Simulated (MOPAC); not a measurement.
# CH₅GaN₂ (charge +1): geometry relaxation (part 1 of 2)

- system: CH₅GaN₂, charge +1, multiplicity 2
- method: PM7, unrestricted, dispersion built in (MOPAC 23.2.5)

The geometry was optimised with PM7.

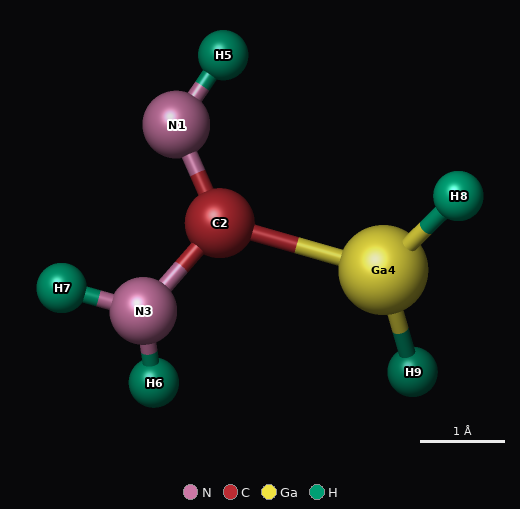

The input geometry (ball-and-stick view, seen on its broad side; atoms are numbered from 1 in the order of the input). Sticks mark near contacts. Bond lengths as drawn: C–Ga 2.03 Å, C–N 1.29 to 1.41 Å, Ga–H 1.53 Å and H–N 1.00 to 1.01 Å.

**The input (ch5gan2.mop)**
```
PM7 CHARGE=1 DOUBLET GNORM=0.05 CYCLES=300 DISP THREADS=1 AUX(PRECISION=6)
CH5GaN2, PM7

N     -0.282421 +1     0.687386 +1    -1.564835 +1
C      0.075724 +1     0.266038 +1    -0.400857 +1
N      1.354757 +1     0.680783 +1     0.029018 +1
Ga    -0.845273 +1    -1.046567 +1     0.841615 +1
H     -1.102104 +1     0.348410 +1    -2.025559 +1
H      1.447181 +1     0.974700 +1     0.981119 +1
H      1.849335 +1     1.293670 +1    -0.606331 +1
H     -1.395431 +1    -2.288473 +1     0.146168 +1
H     -0.898084 +1    -0.638811 +1     2.310999 +1
```

Run on 1 thread of Intel Xeon (Granite Rapids), 64 GiB of memory available, shared host.

Launched with:
```bash
mopac ch5gan2.mop
```

**The program's output**
```
MOPAC v23.2.5
PM7 CALCULATION RESULTS

 *  PM7        - The PM7 Hamiltonian to be used
 *  DOUBLET    - SPIN STATE DEFINED AS A DOUBLET
 *
 *
 *
 *                 CHARGE ON SYSTEM = +1
 *
 *
 *
 *  THREADS=1  - MULTI-THREADING NOT USED
 *  CYCLES=    - DO A MAXIMUM OF 300 STEPS
 *  GNORM      - EXIT WHEN GRADIENT NORM DROPS BELOW 0.050
 *  AUX        - OUTPUT AUXILIARY INFORMATION
 *  DISP       - PRINT DISPERSION AND HYDROGEN BOND ENERGIES
PM7 CHARGE=1 DOUBLET GNORM=0.05 CYCLES=300 DISP THREADS=1 AUX(PRECISION=6)
 CH5GaN2, PM7

   ATOM   CHEMICAL          X               Y               Z
  NUMBER   SYMBOL      (ANGSTROMS)     (ANGSTROMS)     (ANGSTROMS)

     1       N         -0.28242100  *   0.68738600  *  -1.56483500  *
     2       C          0.07572400  *   0.26603800  *  -0.40085700  *
     3       N          1.35475700  *   0.68078300  *   0.02901800  *
     4      Ga         -0.84527300  *  -1.04656700  *   0.84161500  *
     5       H         -1.10210400  *   0.34841000  *  -2.02555900  *
     6       H          1.44718100  *   0.97470000  *   0.98111900  *
     7       H          1.84933500  *   1.29367000  *  -0.60633100  *
     8       H         -1.39543100  *  -2.28847300  *   0.14616800  *
     9       H         -0.89808400  *  -0.63881100  *   2.31099900  *

          CARTESIAN COORDINATES

    NO.       ATOM           X           Y           Z

     1         N         -0.2824      0.6874     -1.5648
     2         C          0.0757      0.2660     -0.4009
     3         N          1.3548      0.6808      0.0290
     4        Ga         -0.8453     -1.0466      0.8416
     5         H         -1.1021      0.3484     -2.0256
     6         H          1.4472      0.9747      0.9811
     7         H          1.8493      1.2937     -0.6063
     8         H         -1.3954     -2.2885      0.1462
     9         H         -0.8981     -0.6388      2.3110

           Empirical Formula: C H5 N2 Ga  =     9 atoms

      MOLECULAR POINT GROUP   :   C1

 DOUBLET STATE CALCULATION

          UHF CALCULATION, NO. OF ALPHA ELECTRONS =   11
                           NO. OF BETA  ELECTRONS =   10

          Geometry optimization using EF

          DIAGONAL MATRIX USED AS START HESSIAN
```

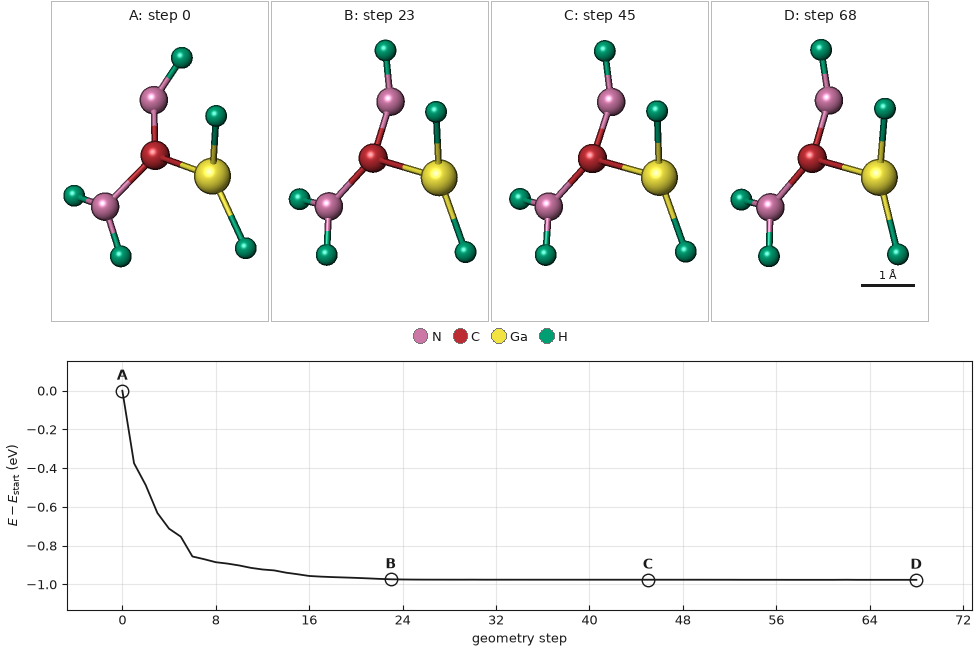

Frames of the relaxation (ball-and-stick view, seen at a tilt) above the curves, on which the letters mark them (steps are counted from 0).

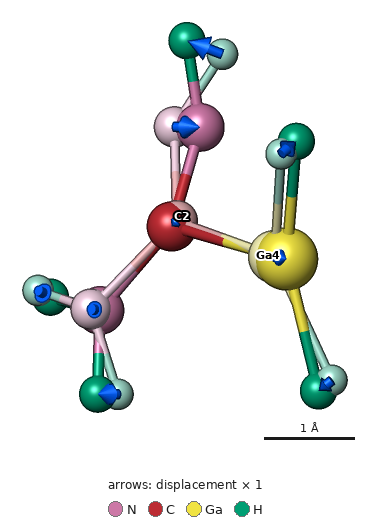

Start (faint) and end (solid) with the displacements as blue arrows, at true length (ball-and-stick view, seen at a tilt). The two geometries are laid on each other by the best rigid fit. Over 68 geometry steps the energy falls by 0.976 eV. Largest force component: 3.9 eV/Å at the start, 0.0008 eV/Å at the end. The largest move after the best rigid fit is that of H5, 0.43 Å. Largest moves by element: H 0.43 Å, N 0.34 Å, Ga 0.18 Å, C 0.08 Å. Distances before and after: C2–Ga4 2.029 → 2.212 Å, C2–N3 1.412 → 1.333 Å, N1–H5 1.000 → 0.985 Å, N3–H6 1.001 → 1.007 Å. Among the angles that change: N1–C2–Ga4 129.7° → 110.2°, C2–N1–H5 122.2° → 141.4°, H8–Ga4–H9 130.1° → 148.7°. (Atoms are counted from 1 in the order of the input.)

```
 CYCLE:     1 TIME:   0.000 TIME LEFT:  2.00D  GRAD.:   173.486 HEAT:  223.8267
 CYCLE:     2 TIME:   0.008 TIME LEFT:  2.00D  GRAD.:   123.989 HEAT:  215.1971
 CYCLE:     3 TIME:   0.000 TIME LEFT:  2.00D  GRAD.:   113.922 HEAT:  212.5955
 CYCLE:     4 TIME:   0.000 TIME LEFT:  2.00D  GRAD.:    65.182 HEAT:  209.2764
 CYCLE:     5 TIME:   0.000 TIME LEFT:  2.00D  GRAD.:    70.083 HEAT:  207.4076
 CYCLE:     6 TIME:   0.000 TIME LEFT:  2.00D  GRAD.:    84.420 HEAT:  206.4621
 CYCLE:     7 TIME:   0.000 TIME LEFT:  2.00D  GRAD.:    35.835 HEAT:  204.0988
 CYCLE:     8 TIME:   0.008 TIME LEFT:  2.00D  GRAD.:    25.709 HEAT:  203.7758
 CYCLE:     9 TIME:   0.000 TIME LEFT:  2.00D  GRAD.:    20.149 HEAT:  203.4157
 CYCLE:    10 TIME:   0.000 TIME LEFT:  2.00D  GRAD.:    12.566 HEAT:  203.2508
 CYCLE:    11 TIME:   0.000 TIME LEFT:  2.00D  GRAD.:    14.768 HEAT:  203.0291
 CYCLE:    12 TIME:   0.000 TIME LEFT:  2.00D  GRAD.:    12.858 HEAT:  202.7452
 CYCLE:    13 TIME:   0.000 TIME LEFT:  2.00D  GRAD.:     9.923 HEAT:  202.5503
 CYCLE:    14 TIME:   0.000 TIME LEFT:  2.00D  GRAD.:     9.693 HEAT:  202.4406
 CYCLE:    15 TIME:   0.000 TIME LEFT:  2.00D  GRAD.:     9.435 HEAT:  202.1738
 CYCLE:    16 TIME:   0.008 TIME LEFT:  2.00D  GRAD.:     8.706 HEAT:  201.9841
 CYCLE:    17 TIME:   0.000 TIME LEFT:  2.00D  GRAD.:     6.985 HEAT:  201.7775
 CYCLE:    18 TIME:   0.000 TIME LEFT:  2.00D  GRAD.:     6.773 HEAT:  201.6992
 CYCLE:    19 TIME:   0.000 TIME LEFT:  2.00D  GRAD.:     4.893 HEAT:  201.6427
 CYCLE:    20 TIME:   0.000 TIME LEFT:  2.00D  GRAD.:     5.049 HEAT:  201.5976
 CYCLE:    21 TIME:   0.000 TIME LEFT:  2.00D  GRAD.:     4.671 HEAT:  201.5513
 CYCLE:    22 TIME:   0.000 TIME LEFT:  2.00D  GRAD.:     4.197 HEAT:  201.4939
 CYCLE:    23 TIME:   0.008 TIME LEFT:  2.00D  GRAD.:     3.689 HEAT:  201.4309
 CYCLE:    24 TIME:   0.000 TIME LEFT:  2.00D  GRAD.:     3.284 HEAT:  201.3810
 CYCLE:    25 TIME:   0.000 TIME LEFT:  2.00D  GRAD.:     3.010 HEAT:  201.3595
 CYCLE:    26 TIME:   0.000 TIME LEFT:  2.00D  GRAD.:     2.618 HEAT:  201.3465
 CYCLE:    27 TIME:   0.000 TIME LEFT:  2.00D  GRAD.:     1.305 HEAT:  201.3406
 CYCLE:    28 TIME:   0.008 TIME LEFT:  2.00D  GRAD.:     1.398 HEAT:  201.3390
 CYCLE:    29 TIME:   0.000 TIME LEFT:  2.00D  GRAD.:     0.740 HEAT:  201.3373
 CYCLE:    30 TIME:   0.000 TIME LEFT:  2.00D  GRAD.:     0.627 HEAT:  201.3365
 CYCLE:    31 TIME:   0.000 TIME LEFT:  2.00D  GRAD.:     2.296 HEAT:  201.3401
 CYCLE:    32 TIME:   0.000 TIME LEFT:  2.00D  GRAD.:     0.658 HEAT:  201.3336
 CYCLE:    33 TIME:   0.000 TIME LEFT:  2.00D  GRAD.:     0.409 HEAT:  201.3336
 CYCLE:    34 TIME:   0.000 TIME LEFT:  2.00D  GRAD.:     0.276 HEAT:  201.3331
 CYCLE:    35 TIME:   0.008 TIME LEFT:  2.00D  GRAD.:     0.256 HEAT:  201.3329
 CYCLE:    36 TIME:   0.000 TIME LEFT:  2.00D  GRAD.:     0.229 HEAT:  201.3328
 CYCLE:    37 TIME:   0.000 TIME LEFT:  2.00D  GRAD.:     0.401 HEAT:  201.3324
 CYCLE:    38 TIME:   0.000 TIME LEFT:  2.00D  GRAD.:     0.396 HEAT:  201.3322
 CYCLE:    39 TIME:   0.000 TIME LEFT:  2.00D  GRAD.:     0.491 HEAT:  201.3319
 CYCLE:    40 TIME:   0.000 TIME LEFT:  2.00D  GRAD.:     0.199 HEAT:  201.3316
 CYCLE:    41 TIME:   0.000 TIME LEFT:  2.00D  GRAD.:     0.169 HEAT:  201.3316
 CYCLE:    42 TIME:   0.000 TIME LEFT:  2.00D  GRAD.:     0.149 HEAT:  201.3315
 CYCLE:    43 TIME:   0.008 TIME LEFT:  2.00D  GRAD.:     0.337 HEAT:  201.3314
 CYCLE:    44 TIME:   0.000 TIME LEFT:  2.00D  GRAD.:     0.285 HEAT:  201.3313
 CYCLE:    45 TIME:   0.000 TIME LEFT:  2.00D  GRAD.:     0.367 HEAT:  201.3312
 CYCLE:    46 TIME:   0.000 TIME LEFT:  2.00D  GRAD.:     0.179 HEAT:  201.3310
 CYCLE:    47 TIME:   0.000 TIME LEFT:  2.00D  GRAD.:     0.152 HEAT:  201.3310
 CYCLE:    48 TIME:   0.000 TIME LEFT:  2.00D  GRAD.:     0.193 HEAT:  201.3309
 CYCLE:    49 TIME:   0.008 TIME LEFT:  2.00D  GRAD.:     0.333 HEAT:  201.3308
 CYCLE:    50 TIME:   0.000 TIME LEFT:  2.00D  GRAD.:     0.444 HEAT:  201.3306
 CYCLE:    51 TIME:   0.000 TIME LEFT:  2.00D  GRAD.:     0.843 HEAT:  201.3300
 CYCLE:    52 TIME:   0.000 TIME LEFT:  2.00D  GRAD.:     0.432 HEAT:  201.3291
 CYCLE:    53 TIME:   0.000 TIME LEFT:  2.00D  GRAD.:     0.315 HEAT:  201.3278
 CYCLE:    54 TIME:   0.000 TIME LEFT:  2.00D  GRAD.:     0.995 HEAT:  201.3236
 CYCLE:    55 TIME:   0.000 TIME LEFT:  2.00D  GRAD.:     0.814 HEAT:  201.3220
 CYCLE:    56 TIME:   0.008 TIME LEFT:  2.00D  GRAD.:     2.222 HEAT:  201.3225
 CYCLE:    57 TIME:   0.000 TIME LEFT:  2.00D  GRAD.:     1.842 HEAT:  201.3214
 CYCLE:    58 TIME:   0.000 TIME LEFT:  2.00D  GRAD.:     0.258 HEAT:  201.3186
 CYCLE:    59 TIME:   0.000 TIME LEFT:  2.00D  GRAD.:     0.206 HEAT:  201.3185
 CYCLE:    60 TIME:   0.000 TIME LEFT:  2.00D  GRAD.:     0.678 HEAT:  201.3188
 CYCLE:    61 TIME:   0.000 TIME LEFT:  2.00D  GRAD.:     0.126 HEAT:  201.3182
 CYCLE:    62 TIME:   0.008 TIME LEFT:  2.00D  GRAD.:     0.110 HEAT:  201.3182
 CYCLE:    63 TIME:   0.000 TIME LEFT:  2.00D  GRAD.:     2.851 HEAT:  201.3281
 CYCLE:    64 TIME:   0.000 TIME LEFT:  2.00D  GRAD.:     0.364 HEAT:  201.3174
 CYCLE:    65 TIME:   0.000 TIME LEFT:  2.00D  GRAD.:     0.129 HEAT:  201.3179
 CYCLE:    66 TIME:   0.000 TIME LEFT:  2.00D  GRAD.:     0.568 HEAT:  201.3182
 CYCLE:    67 TIME:   0.000 TIME LEFT:  2.00D  GRAD.:     0.096 HEAT:  201.3179
 CYCLE:    68 TIME:   0.000 TIME LEFT:  2.00D  GRAD.:     0.066 HEAT:  201.3179
 CYCLE:    69 TIME:   0.000 TIME LEFT:  2.00D  GRAD.:     0.039 HEAT:  201.3179

     GRADIENT =  0.03868 IS LESS THAN CUTOFF =  0.05000

 -------------------------------------------------------------------------------
 PM7 CHARGE=1 DOUBLET GNORM=0.05 CYCLES=300 DISP THREADS=1 AUX(PRECISION=6)
 CH5GaN2, PM7

     GEOMETRY OPTIMISED USING EIGENVECTOR FOLLOWING (EF).
     SCF FIELD WAS ACHIEVED

                              PM7 CALCULATION

          FINAL HEAT OF FORMATION =        201.31787 KCAL/MOL =     842.31398 KJ/MOL

          TOTAL ENERGY            =     -14165.70934 KCAL/MOL = ELECTRONIC ENERGY + CORE-CORE REPULSION
          ENERGY OF ATOMS         =      14367.30264 KCAL/MOL
                              SUM =        201.59330 KCAL/MOL
          DISPERSION ENERGY       =         -0.27543 KCAL/MOL
                              SUM =        201.31787 KCAL/MOL = FINAL HEAT OF FORMATION

          TOTAL ENERGY            =       -614.28330 EV
          ELECTRONIC ENERGY       =      -1838.40152 EV
          CORE-CORE REPULSION     =       1224.11822 EV
          COSMO AREA              =        115.11 SQUARE ANGSTROMS
          COSMO VOLUME            =         99.40 CUBIC ANGSTROMS

          GRADIENT NORM           =          0.03868          =       0.01289 PER ATOM
          IONIZATION POTENTIAL    =         14.932553 EV
          ALPHA SOMO LUMO (EV)    =        -14.933 -4.624
          BETA  SOMO LUMO (EV)    =        -15.089 -5.791
          NO. OF ALPHA ELECTRONS  =         11
          NO. OF BETA  ELECTRONS  =         10
          MOLECULAR WEIGHT        =        114.7989         POINT GROUP:  C1

          MOLECULAR DIMENSIONS (Angstroms)

            Atom       Atom       Distance
            H     8    H     7     5.04533
            H     9    H     5     4.58366
            H     6    N     1     1.15565

          SCF CALCULATIONS        =         73

          WALL-CLOCK TIME         =      0.086 SECONDS
          COMPUTATION TIME        =      0.083 SECONDS

   ATOM   CHEMICAL          X               Y               Z
  NUMBER   SYMBOL      (ANGSTROMS)     (ANGSTROMS)     (ANGSTROMS)

     1       N         -0.45412873  *   0.59167342  *  -1.45379863  *
     2       C          0.23109948  *   0.27759601  *  -0.41381258  *
     3       N          1.36306265  *   0.84934002  *  -0.00277841  *
     4      Ga         -0.92535546  *  -1.09701326  *   0.87719263  *
     5       H         -0.69257286  *   0.25668996  *  -2.34941298  *
     6       H          1.72291193  *   0.72756142  *   0.93002906  *
     7       H          1.87044625  *   1.51605011  *  -0.57437463  *
     8       H         -1.57732034  *  -2.12771094  *  -0.03467497  *
     9       H         -0.68367463  *  -0.57493750  *   2.28822478  *

                             CARTESIAN COORDINATES

   1    N       -0.454128728     0.591673423    -1.453798628
   2    C        0.231099483     0.277596005    -0.413812580
   3    N        1.363062650     0.849340019    -0.002778407
   4   Ga       -0.925355459    -1.097013260     0.877192631
   5    H       -0.692572857     0.256689959    -2.349412980
   6    H        1.722911934     0.727561417     0.930029064
   7    H        1.870446252     1.516050105    -0.574374629
   8    H       -1.577320336    -2.127710937    -0.034674969
   9    H       -0.683674628    -0.574937497     2.288224782

           Empirical Formula: C H5 N2 Ga  =     9 atoms

      MOLECULAR POINT GROUP   :   C1

          ALPHA EIGENVALUES
 -42.64382 -40.37364 -27.85818 -25.28981 -23.40442 -22.18761 -19.54179 -18.32263
 -16.94855 -15.63959 -14.93255  -4.62356  -4.09208  -3.92316  -2.22524  -1.81873
  -1.43350  -0.61601   0.98974   1.42691   1.96267

           BETA EIGENVALUES
 -42.35359 -38.84727 -27.38383 -25.10067 -23.13793 -22.02023 -18.94304 -16.92945
 -16.77666 -15.08863  -5.79087  -4.51205  -4.03048  -3.69728  -1.94240  -1.43684
  -1.09893  -0.57016   1.08509   1.57010   2.33814

              NET ATOMIC CHARGES AND DIPOLE CONTRIBUTIONS

  ATOM NO.   TYPE          CHARGE      No. of ELECS.   s-Pop       p-Pop
    1          N          -0.390969        5.3910     1.63738     3.75359
    2          C           0.155081        3.8449     1.21319     2.63173
    3          N          -0.469305        5.4693     1.50577     3.96354
    4         Ga           0.485185        2.5148     1.25584     1.25898
    5          H           0.368397        0.6316     0.63160
    6          H           0.327625        0.6724     0.67237
    7          H           0.325606        0.6744     0.67439
    8          H           0.100517        0.8995     0.89948
    9          H           0.097862        0.9021     0.90214
 DIPOLE           X         Y         Z       TOTAL
 POINT-CHG.     1.148    -0.477     0.430     1.316
 HYBRID         1.075     1.042    -1.263     1.959
 SUM            2.224     0.565    -0.832     2.441

          ATOMIC ORBITAL ELECTRON POPULATIONS

     Atom    s        px        py        pz
    1  N   1.63738   1.29704   1.29309   1.16346
    2  C   1.21319   0.79625   0.88740   0.94809
    3  N   1.50577   1.25331   1.44084   1.26938
    4 Ga   1.25584   0.16996   0.37977   0.70925
    5  H   0.63160
    6  H   0.67237
    7  H   0.67439
    8  H   0.89948
    9  H   0.90214

                    (SZ)    =    0.500000
                    (S**2)  =    0.774186

          ATOMIC ORBITAL SPIN POPULATIONS

    Atom   Total    s     px     py     pz
         Atomic
    1  N  0.9368  0.035  0.321  0.430  0.150
    2  C  0.0301  0.050 -0.032  0.006  0.007
    3  N -0.0054  0.013  0.013 -0.025 -0.006
    4 Ga  0.0328 -0.001  0.016  0.005  0.013
    5  H -0.0286 -0.029
    6  H -0.0016 -0.002
    7  H  0.0213  0.021
    8  H  0.0011  0.001
    9  H  0.0136  0.014

 *                    *
 * JOB ENDED NORMALLY *
 *                    *

 TOTAL JOB TIME:             0.09 SECONDS

 == MOPAC DONE ==
```

**Trajectory as extended XYZ (Å, eV, eV/Å), 24 of the 69 frames kept, from step=0 to step=68**
```
9
Properties=species:S:1:pos:R:3:forces:R:3 step=0 energy=9.70604
N    -0.2824    0.6874   -1.5648   -2.2848  -2.2565   2.1275
C     0.0757    0.2660   -0.4009    3.9004   3.3554  -1.7736
N     1.3548    0.6808    0.0290   -1.7610  -0.4267  -0.0133
Ga   -0.8453   -1.0466    0.8416   -1.2078  -1.4836   1.2419
H    -1.1021    0.3484   -2.0256    0.4088   0.7119  -1.5297
H     1.4472    0.9747    0.9811    0.2712  -0.1923   0.3583
H     1.8493    1.2937   -0.6063    0.3894  -0.0429  -0.1154
H    -1.3954   -2.2885    0.1462    0.0908   0.0253  -0.3047
H    -0.8981   -0.6388    2.3110    0.1929   0.3094   0.0089
9
Properties=species:S:1:pos:R:3:forces:R:3 step=3 energy=9.07508
N    -0.3475    0.6444   -1.5531   -0.0942  -0.5909   1.2676
C     0.1501    0.3318   -0.4353    0.5467   0.5262  -0.1506
N     1.3862    0.7055    0.0407   -1.2798  -0.1400  -0.7930
Ga   -0.8699   -1.0700    0.8572   -0.4255  -0.5048   0.4695
H    -1.0881    0.3820   -2.1079   -0.2259   0.0805  -0.9204
H     1.4642    0.9576    0.9995    0.3410   0.0038   0.4288
H     1.8803    1.2881   -0.6051    0.9332   0.3601   0.0069
H    -1.3946   -2.2841    0.1128    0.0357  -0.0532  -0.3738
H    -0.8876   -0.6185    2.3090    0.1688   0.3184   0.0651
```
